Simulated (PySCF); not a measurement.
# ReCl₆−: ligand-field states

Wanted: ligand-field states for ReCl₆−.

Programs: PySCF 2.14.0, with routines of our own; each step states its level. All values are computed. Atoms count from 0.

## 1. The system as given

7 atoms, charge -1, states of the metal's open shell are computed; geometry from: model start, shaken.

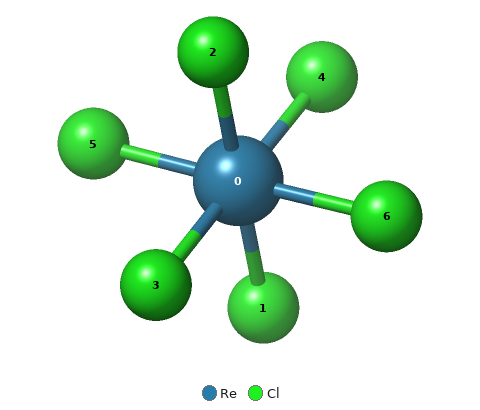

The starting geometry (rhenium blue, chlorine green); sticks join atoms by distance alone.

## 2. Geometry optimisation at PBE0-D3(BJ)/def2-SVP

The job: settings as JSON, then the geometry in Å.

```
{"job": {"xc": "PBE0", "basis": "def2-SVP", "d3": "d3bj", "grid": 1, "maxiter": 45, "kind": "geom"}, "charge": -1, "metal": "Re", "open_shell": "d2"}
Re     0.000020     0.004480    -0.004110
Cl    -0.013360    -0.006820     2.275130
Cl     0.000900     0.020100    -2.297380
Cl     2.280690     0.007350     0.005350
Cl    -2.288420    -0.013960    -0.000440
Cl     0.010430     2.269840    -0.006860
Cl    -0.028520    -2.309340    -0.027630
```

On the command line:

```bash
> OMP_NUM_THREADS=1 python lf_run.py task.json out
```

The driver reads the jobs from task.json and runs them one after another.

What it wrote:

```text
step   0  E = -2838.03679654  max force = 0.030264
step   1  E = -2838.04061239  max force = 0.005965
step   2  E = -2838.03966689  max force = 0.006173
step   3  E = -2838.04157623  max force = 0.002921
step   4  E = -2838.04115906  max force = 0.003836
step   5  E = -2838.04168988  max force = 0.001661
step   6  E = -2838.04171954  max force = 0.001737
step   7  E = -2838.04180044  max force = 0.000085
step   8  E = -2838.04179989  max force = 0.000148
optimisation converged
```

It took 2.8 min on 1 thread of AMD EPYC 9R14, shared host; peak memory 0.71 GiB.

Along the way: (the energy doesn't fall at every step)

```tsv
step	energy from step 0 (eV)	largest force component (eV/Å)
0	0.0000	1.5562
1	-0.1038	0.3067
2	-0.0781	0.3174
3	-0.1301	0.1502
4	-0.1187	0.1973
5	-0.1332	0.0854
6	-0.1340	0.0893
7	-0.1362	0.0044
8	-0.1361	0.0076
```

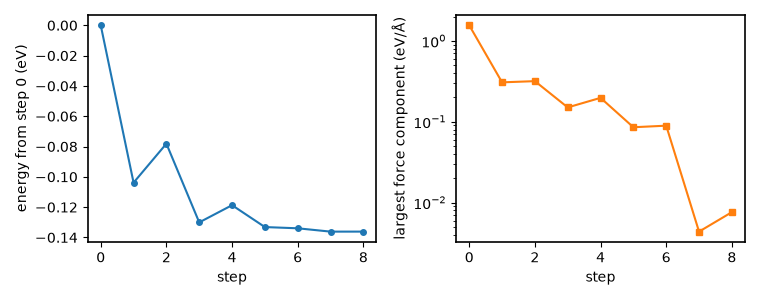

Energy and force, step by step.

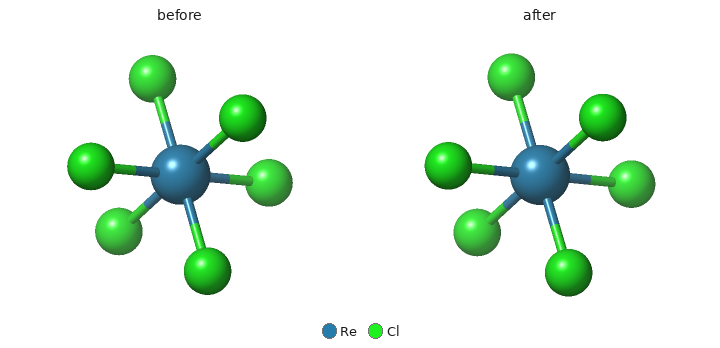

The geometry before (left) and after (right).

Close pairs (by a distance rule), those that changed most:

```tsv
bond	before (Å)	after (Å)	change (Å)
Re0–Cl5	2.265	2.355	+0.089
Re0–Cl1	2.279	2.321	+0.042
Re0–Cl6	2.314	2.355	+0.041
Re0–Cl3	2.281	2.321	+0.040
Re0–Cl4	2.289	2.321	+0.033
Re0–Cl2	2.293	2.321	+0.028
```

Where it ended (Å):

```
Re   -0.00535   -0.00419   -0.00808
Cl   -0.01125   -0.01416    2.31305
Cl   -0.00059    0.00636   -2.32924
Cl    2.31576   -0.00862   -0.00263
Cl   -2.32661    0.00067   -0.01282
Cl    0.00001    2.35036    0.00649
Cl   -0.01021   -2.35879   -0.02271
```

```tsv
at the end point	value
point group (found at 0.08 Å tolerance)	Oh
rotational constants (GHz, main isotopes)	0.671, 0.661, 0.661
⟨S²⟩	2.019
```

## 3. Ligand-field states: state-averaged CASSCF in dichloromethane

The job: settings as JSON, then the geometry in Å.

```
{"job": {"kind": "lf", "basis": {"metal": "x2c-TZVPall", "ligand": "x2c-SVPall"}, "nevpt": true, "solvent": "dichloromethane"}, "charge": -1, "metal": "Re", "open_shell": "d2"}
Re     0.000000     0.000000     0.000000
Cl     2.332330     0.000000    -0.000000
Cl    -2.332330    -0.000000     0.000000
Cl    -0.000000     2.332330    -0.000000
Cl     0.000000    -2.332330     0.000000
Cl     0.000000    -0.000000     2.332330
Cl    -0.000000     0.000000    -2.332330
```

Method: state-averaged CASSCF of the metal d shell, SC-NEVPT2 on the averaged canonical orbitals, state-interaction spin-orbit coupling.

What it wrote:

```text
basis functions 189, electrons 178, active (2e, 5o)
stage 1: DIIS on the effective Fock matrix, level shift 0.30
cycle   1  E = -19452.5180702591  dE = -1.945e+04  max|g| = 1.515e+00
cycle   2  E = -19451.9597765853  dE =  5.583e-01  max|g| = 1.321e+00
cycle   3  E = -19454.4256164483  dE = -2.466e+00  max|g| = 7.545e-01
cycle   4  E = -19454.8944194375  dE = -4.688e-01  max|g| = 4.928e-01
cycle   5  E = -19455.0219501720  dE = -1.275e-01  max|g| = 2.719e-01
cycle   6  E = -19455.0720199368  dE = -5.007e-02  max|g| = 6.746e-02
cycle   7  E = -19455.0763128260  dE = -4.293e-03  max|g| = 3.455e-02
cycle   8  E = -19455.0773970883  dE = -1.084e-03  max|g| = 1.994e-02
cycle   9  E = -19455.0776923209  dE = -2.952e-04  max|g| = 1.508e-02
cycle  10  E = -19455.0778389641  dE = -1.466e-04  max|g| = 9.404e-03
cycle  11  E = -19455.0778860659  dE = -4.710e-05  max|g| = 6.646e-03
cycle  12  E = -19455.0779103285  dE = -2.426e-05  max|g| = 4.233e-03
cycle  13  E = -19455.0779170230  dE = -6.694e-06  max|g| = 3.479e-03
cycle  14  E = -19455.0779236388  dE = -6.616e-06  max|g| = 2.380e-03
cycle  15  E = -19455.0779253538  dE = -1.715e-06  max|g| = 1.752e-03
cycle  16  E = -19455.0779267432  dE = -1.389e-06  max|g| = 1.318e-03
cycle  17  E = -19455.0779275326  dE = -7.894e-07  max|g| = 1.126e-03
cycle  18  E = -19455.0779280225  dE = -4.899e-07  max|g| = 8.318e-04
cycle  19  E = -19455.0779283138  dE = -2.913e-07  max|g| = 6.548e-04
cycle  20  E = -19455.0779284806  dE = -1.668e-07  max|g| = 5.245e-04
cycle  21  E = -19455.0779285790  dE = -9.839e-08  max|g| = 4.030e-04
cycle  22  E = -19455.0779286366  dE = -5.760e-08  max|g| = 3.103e-04
cycle  23  E = -19455.0779286703  dE = -3.368e-08  max|g| = 2.401e-04
cycle  24  E = -19455.0779286904  dE = -2.012e-08  max|g| = 1.859e-04
cycle  25  E = -19455.0779287025  dE = -1.203e-08  max|g| = 1.440e-04
cycle  26  E = -19455.0779287097  dE = -7.269e-09  max|g| = 1.114e-04
cycle  27  E = -19455.0779287140  dE = -4.311e-09  max|g| = 8.617e-05
cycle  28  E = -19455.0779287166  dE = -2.612e-09  max|g| = 6.658e-05
cycle  29  E = -19455.0779287182  dE = -1.561e-09  max|g| = 5.151e-05
cycle  30  E = -19455.0779287191  dE = -9.313e-10  max|g| = 3.973e-05
cycle  31  E = -19455.0779287197  dE = -5.602e-10  max|g| = 3.062e-05
cycle  32  E = -19455.0779287200  dE = -3.201e-10  max|g| = 2.355e-05
cycle  33  E = -19455.0779287202  dE = -2.074e-10  max|g| = 1.809e-05
cycle  34  E = -19455.0779287203  dE = -1.237e-10  max|g| = 1.376e-05
cycle  35  E = -19455.0779287204  dE = -6.912e-11  max|g| = 1.068e-05
cycle  36  E = -19455.0779287204  dE = -3.274e-11  max|g| = 8.217e-06
converged average energy = -19455.0779287204

 mult deg   label        CASSCF/cm-1   NEVPT2/cm-1
   3   3   3T1g                0.0           0.0
   1   3   1T2g             8079.2        7005.5
   1   2   1Eg              8574.9        7307.1
   1   1   1A1g            19741.0       16281.8
   3   3   3T2g            30764.7       32431.3
   3   3   3T1g            37625.6       36839.8
   1   3   1T2g            38256.0       38112.7
   1   3   1T1g            41205.4       40312.8
   3   1   3A2g            62840.7       64545.8
   1   2   1Eg             71503.5       70391.7
   1   1   1A1g            80871.1       76256.9

spin-orbit levels / cm-1
      0.00  x2  3T1g 0.93 1Eg 0.06
    182.48  x3  3T1g 0.93 1T2g 0.05
   4081.52  x3  3T1g 0.99
   4712.11  x1  3T1g 0.92 1A1g 0.07
   9752.12  x3  1T2g 0.93 3T1g 0.06
  10249.53  x2  1Eg 0.93 3T1g 0.06
  19590.01  x1  1A1g 0.90 3T1g 0.08
  33785.02  x1  3T2g 1.00
  34362.09  x3  3T2g 0.93
  35388.77  x3  3T2g 0.89 3T1g 0.07 1T1g 0.04
  35426.31  x2  3T2g 0.86 3T1g 0.11
  37921.90  x1  3T1g 0.95 1A1g 0.03
  38713.04  x3  3T1g 0.88 1T1g 0.08 3T2g 0.04
  38830.15  x3  3T1g 0.50 1T2g 0.49
  41410.55  x2  3T1g 0.86 3T2g 0.12
  43006.83  x3  1T2g 0.49 3T1g 0.47 3T2g 0.03
  43890.67  x3  1T1g 0.88 3T2g 0.06 3T1g 0.05
  67998.85  x3  3A2g 0.98
  73727.27  x2  1Eg 0.98
  79644.52  x1  1A1g 0.99
```

It took 34 s on 1 thread of AMD EPYC 9R14, shared host; peak memory 0.93 GiB.

Warnings kept with the result: strongly covalent, metal-shell active space is small for this complex.

In short:

```tsv
quantity	value
spin-orbit constant ζ	2716 cm⁻¹
```

Powder susceptibility:

```tsv
T (K)	χT (cm³ K/mol)	μ(eff)
2	0.002	0.12
5	0.005	0.19
10	0.009	0.27
20	0.018	0.38
30	0.027	0.47
50	0.046	0.60
75	0.068	0.73
100	0.086	0.83
150	0.114	0.95
200	0.133	1.03
250	0.148	1.09
300	0.161	1.14
```

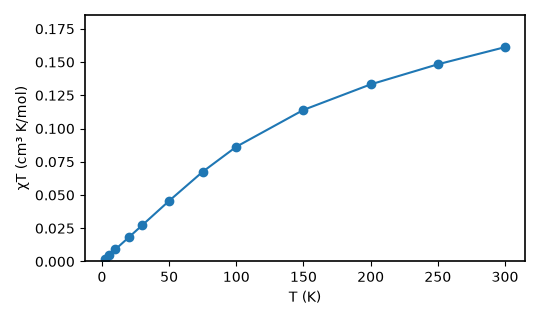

χT against temperature.

Orbitals, density, ELF and potential are computed afterwards from the orbital file.

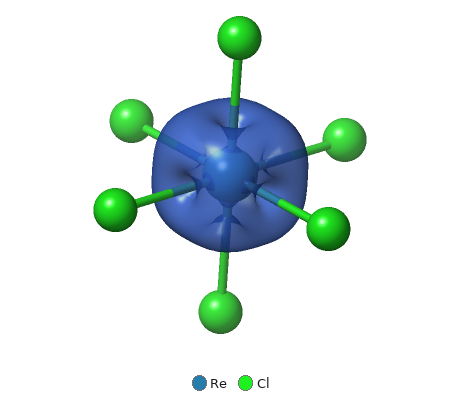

Spin density at ±0.06 e/Å³ (alpha excess blue, beta excess red).

In these pictures sticks join atoms by distance alone, so bonds to metals can be missing or extra.

## 4. Ligand-field states: state-averaged CASSCF (basis x2c-TZVPall) in dichloromethane

The job: settings as JSON, then the geometry in Å.

```
{"job": {"kind": "lf", "basis": "x2c-TZVPall", "nevpt": true, "solvent": "dichloromethane"}, "charge": -1, "metal": "Re", "open_shell": "d2"}
Re     0.000000     0.000000     0.000000
Cl     2.332330     0.000000    -0.000000
Cl    -2.332330    -0.000000     0.000000
Cl    -0.000000     2.332330    -0.000000
Cl     0.000000    -2.332330     0.000000
Cl     0.000000    -0.000000     2.332330
Cl    -0.000000     0.000000    -2.332330
```

With the program's defaults for keys left out, this is: state-averaged CASSCF of the metal d shell, SC-NEVPT2 on the averaged canonical orbitals, state-interaction spin-orbit coupling.

What it wrote:

```text
basis functions 303, electrons 178, active (2e, 5o)
stage 1: DIIS on the effective Fock matrix, level shift 0.30
cycle   1  E = -19453.2416681791  dE = -1.945e+04  max|g| = 1.180e+00
cycle   2  E = -19452.6965454700  dE =  5.451e-01  max|g| = 1.171e+00
cycle   3  E = -19455.2841511405  dE = -2.588e+00  max|g| = 6.921e-01
cycle   4  E = -19456.0175262621  dE = -7.334e-01  max|g| = 3.267e-01
cycle   5  E = -19456.1042147840  dE = -8.669e-02  max|g| = 9.473e-02
cycle   6  E = -19456.1130261275  dE = -8.811e-03  max|g| = 2.561e-02
cycle   7  E = -19456.1144980248  dE = -1.472e-03  max|g| = 1.064e-02
cycle   8  E = -19456.1148268779  dE = -3.289e-04  max|g| = 7.005e-03
cycle   9  E = -19456.1149503965  dE = -1.235e-04  max|g| = 4.417e-03
cycle  10  E = -19456.1149755020  dE = -2.511e-05  max|g| = 3.267e-03
cycle  11  E = -19456.1149884164  dE = -1.291e-05  max|g| = 2.317e-03
cycle  12  E = -19456.1149927848  dE = -4.368e-06  max|g| = 1.496e-03
cycle  13  E = -19456.1149937210  dE = -9.362e-07  max|g| = 1.530e-03
cycle  14  E = -19456.1149946885  dE = -9.675e-07  max|g| = 1.113e-03
cycle  15  E = -19456.1149952997  dE = -6.112e-07  max|g| = 7.273e-04
cycle  16  E = -19456.1149955882  dE = -2.885e-07  max|g| = 6.285e-04
cycle  17  E = -19456.1149957486  dE = -1.603e-07  max|g| = 4.034e-04
cycle  18  E = -19456.1149958355  dE = -8.693e-08  max|g| = 3.345e-04
cycle  19  E = -19456.1149958825  dE = -4.696e-08  max|g| = 2.286e-04
cycle  20  E = -19456.1149959096  dE = -2.713e-08  max|g| = 1.945e-04
cycle  21  E = -19456.1149959256  dE = -1.597e-08  max|g| = 1.618e-04
cycle  22  E = -19456.1149959350  dE = -9.408e-09  max|g| = 1.246e-04
cycle  23  E = -19456.1149959404  dE = -5.388e-09  max|g| = 9.683e-05
cycle  24  E = -19456.1149959436  dE = -3.234e-09  max|g| = 7.574e-05
cycle  25  E = -19456.1149959455  dE = -1.932e-09  max|g| = 5.926e-05
cycle  26  E = -19456.1149959468  dE = -1.237e-09  max|g| = 4.601e-05
cycle  27  E = -19456.1149959476  dE = -7.858e-10  max|g| = 3.525e-05
cycle  28  E = -19456.1149959480  dE = -4.547e-10  max|g| = 2.684e-05
cycle  29  E = -19456.1149959483  dE = -2.510e-10  max|g| = 2.051e-05
cycle  30  E = -19456.1149959484  dE = -1.673e-10  max|g| = 1.568e-05
cycle  31  E = -19456.1149959485  dE = -8.731e-11  max|g| = 1.200e-05
cycle  32  E = -19456.1149959486  dE = -4.729e-11  max|g| = 9.206e-06
converged average energy = -19456.1149959486

 mult deg   label        CASSCF/cm-1   NEVPT2/cm-1
   3   3   3T1g                0.0           0.0
   1   3   1T2g             8119.0        6929.2
   1   2   1Eg              8646.0        7230.8
   1   1   1A1g            19872.4       16074.4
   3   3   3T2g            30636.7       31376.6
   3   3   3T1g            37447.9       35523.6
   1   3   1T2g            38086.5       36886.3
   1   3   1T1g            41006.9       38906.6
   3   1   3A2g            62778.1       62361.5
   1   2   1Eg             71268.8       67749.8
   1   1   1A1g            80463.3       73103.0

spin-orbit levels / cm-1
      0.00  x2  3T1g 0.92 1Eg 0.06
    185.39  x3  3T1g 0.93 1T2g 0.06
   4111.73  x3  3T1g 0.99
   4720.52  x1  3T1g 0.91 1A1g 0.08
   9700.09  x3  1T2g 0.92 3T1g 0.06
  10200.72  x2  1Eg 0.93 3T1g 0.06
  19416.03  x1  1A1g 0.89 3T1g 0.08
  32755.14  x1  3T2g 1.00
  33327.59  x3  3T2g 0.93
  34332.19  x3  3T2g 0.88 3T1g 0.08 1T1g 0.04
  34367.18  x2  3T2g 0.85 3T1g 0.12
  36640.37  x1  3T1g 0.95 1A1g 0.03
  37429.40  x3  3T1g 0.87 1T1g 0.08 3T2g 0.05
  37584.82  x3  3T1g 0.51 1T2g 0.48
  40178.16  x2  3T1g 0.85 3T2g 0.13
  41793.89  x3  1T2g 0.49 3T1g 0.46 3T2g 0.03
  42556.71  x3  1T1g 0.87 3T2g 0.07 3T1g 0.05
  65865.59  x3  3A2g 0.98
  71136.41  x2  1Eg 0.98
  76547.20  x1  1A1g 0.98
```

It took 71 s on 1 thread of AMD EPYC 9R14, shared host; peak memory 1.4 GiB.

Warnings kept with the result: strongly covalent, metal-shell active space is small for this complex.

From this job:

```tsv
quantity	value
spin-orbit constant ζ	2712 cm⁻¹
```

Powder susceptibility:

```tsv
T (K)	χT (cm³ K/mol)	μ(eff)
2	0.002	0.12
20	0.018	0.37
100	0.084	0.82
300	0.158	1.12
```

## 5. Ligand-field states: state-averaged CASSCF (avg hs) in dichloromethane

The job: settings as JSON, then the geometry in Å.

```
{"job": {"kind": "lf", "basis": {"metal": "x2c-TZVPall", "ligand": "x2c-SVPall"}, "nevpt": true, "solvent": "dichloromethane", "avg": "hs"}, "charge": -1, "metal": "Re", "open_shell": "d2"}
Re     0.000000     0.000000     0.000000
Cl     2.332330     0.000000    -0.000000
Cl    -2.332330    -0.000000     0.000000
Cl    -0.000000     2.332330    -0.000000
Cl     0.000000    -2.332330     0.000000
Cl     0.000000    -0.000000     2.332330
Cl    -0.000000     0.000000    -2.332330
```

With the program's defaults for keys left out, this is: state-averaged CASSCF of the metal d shell, SC-NEVPT2 on the averaged canonical orbitals, state-interaction spin-orbit coupling.

What it wrote:

```text
basis functions 189, electrons 178, active (2e, 5o)
stage 1: DIIS on the effective Fock matrix, level shift 0.30
cycle   1  E = -19452.5273976228  dE = -1.945e+04  max|g| = 1.515e+00
cycle   2  E = -19452.0164411447  dE =  5.110e-01  max|g| = 1.310e+00
cycle   3  E = -19454.5006072343  dE = -2.484e+00  max|g| = 7.272e-01
cycle   4  E = -19454.9006710349  dE = -4.001e-01  max|g| = 5.181e-01
cycle   5  E = -19455.0306717120  dE = -1.300e-01  max|g| = 2.837e-01
cycle   6  E = -19455.0836409446  dE = -5.297e-02  max|g| = 6.956e-02
cycle   7  E = -19455.0883452966  dE = -4.704e-03  max|g| = 3.844e-02
cycle   8  E = -19455.0896667278  dE = -1.321e-03  max|g| = 2.098e-02
cycle   9  E = -19455.0899626980  dE = -2.960e-04  max|g| = 1.834e-02
cycle  10  E = -19455.0901690371  dE = -2.063e-04  max|g| = 1.061e-02
cycle  11  E = -19455.0902230524  dE = -5.402e-05  max|g| = 8.384e-03
...
cycle  33  E = -19455.0902924924  dE = -1.754e-09  max|g| = 6.037e-05
cycle  34  E = -19455.0902924935  dE = -1.124e-09  max|g| = 4.857e-05
cycle  35  E = -19455.0902924942  dE = -7.276e-10  max|g| = 3.910e-05
cycle  36  E = -19455.0902924947  dE = -4.693e-10  max|g| = 3.148e-05
cycle  37  E = -19455.0902924950  dE = -2.983e-10  max|g| = 2.537e-05
cycle  38  E = -19455.0902924952  dE = -1.965e-10  max|g| = 2.043e-05
cycle  39  E = -19455.0902924953  dE = -1.419e-10  max|g| = 1.644e-05
cycle  40  E = -19455.0902924954  dE = -7.640e-11  max|g| = 1.324e-05
stage 2: quasi-Newton rotations from the point of smallest gradient
cycle  42  E = -19455.0902924953  dE =  7.640e-11  max|g| = 1.837e-05
cycle  43  E = -19455.0902924956  dE = -2.146e-10  max|g| = 1.307e-06
converged average energy = -19455.0902924956

 mult deg   label        CASSCF/cm-1   NEVPT2/cm-1
   3   3   3T1g                0.0           0.0
   1   3   1T2g             8207.2        7050.1
   1   2   1Eg              8682.9        7359.7
   1   1   1A1g            20017.8       16383.9
   3   3   3T2g            30831.2       32447.6
   3   3   3T1g            37738.7       36866.4
   1   3   1T2g            38417.2       38147.3
   1   3   1T1g            41356.7       40363.0
   3   1   3A2g            63057.3       64488.8
   1   2   1Eg             71751.8       70348.3
   1   1   1A1g            81168.3       76217.4

spin-orbit levels / cm-1
      0.00  x2  3T1g 0.92 1Eg 0.06
    186.37  x3  3T1g 0.93 1T2g 0.05
   4135.48  x3  3T1g 0.99
   4770.15  x1  3T1g 0.92 1A1g 0.07
   9834.03  x3  1T2g 0.93 3T1g 0.06
  10343.94  x2  1Eg 0.93 3T1g 0.06
  19738.33  x1  1A1g 0.89 3T1g 0.08
  33824.02  x1  3T2g 1.00
  34406.81  x3  3T2g 0.93
  35442.37  x3  3T2g 0.89 3T1g 0.07 1T1g 0.04
  35481.09  x2  3T2g 0.86 3T1g 0.11
  37965.04  x1  3T1g 0.95 1A1g 0.03
  38767.58  x3  3T1g 0.88 1T1g 0.08 3T2g 0.04
  38883.55  x3  3T1g 0.50 1T2g 0.49
  41502.34  x2  3T1g 0.86 3T2g 0.12
  43110.40  x3  1T2g 0.49 3T1g 0.47 3T2g 0.03
  43993.71  x3  1T1g 0.88 3T2g 0.07 3T1g 0.05
  67993.87  x3  3A2g 0.98
  73733.14  x2  1Eg 0.98
  79656.31  x1  1A1g 0.98
```

Wall time 35 s (1 thread of AMD EPYC 9R14, shared host); peak memory 0.93 GiB.

Warnings kept with the result: strongly covalent, metal-shell active space is small for this complex.

Key values:

```tsv
quantity	value
spin-orbit constant ζ	2741 cm⁻¹
```

Powder susceptibility:

```tsv
T (K)	χT (cm³ K/mol)	μ(eff)
2	0.002	0.12
20	0.017	0.37
100	0.083	0.82
300	0.158	1.12
```

## 6. The runs side by side

From the NEVPT2 states (cm⁻¹; the spread is that of the fitted one-electron ligand-field levels):

```tsv
step	setting	ground state	next state	orbital spread	Racah B	ζ	μ(eff), 300 K
3	as given	3T1g	1T2g at 7006	32801	423	2716	1.14
4	basis x2c-TZVPall	3T1g	1T2g at 6929	31674	404	2712	1.12
5	avg hs	3T1g	1T2g at 7050	32784	426	2741	1.12
```

## 7. Results

| quantity | value |
| --- | --- |
| rotational constants (main isotopes) | 0.67, 0.66, 0.66 GHz |
| spin-orbit constant ζ (step 3, state-averaged CASSCF in dichloromethane) | 2716 cm⁻¹ |
| ground multiplicity, μ(eff) at 300 K (step 3, 6 donors at 2.33 Å) | 3, 1.14 μB |
| ground multiplicity, μ(eff) at 300 K (step 4, 6 donors at 2.33 Å) | 3, 1.12 μB |
| ground multiplicity, μ(eff) at 300 K (step 5, 6 donors at 2.33 Å) | 3, 1.12 μB |

Over 8 steps the energy fell by 0.136 eV; of the close pairs, Re0–Cl5 changed most, 2.265 to 2.355 Å. The next job takes another geometry, as its input shows. In step 3, χT goes from 0.00 at 2 K to 0.16 cm³ K/mol at 300 K, as higher levels fill or mix in. The bonding is strongly covalent, and an active space of the metal's shell alone is small for it, so these values are rough.
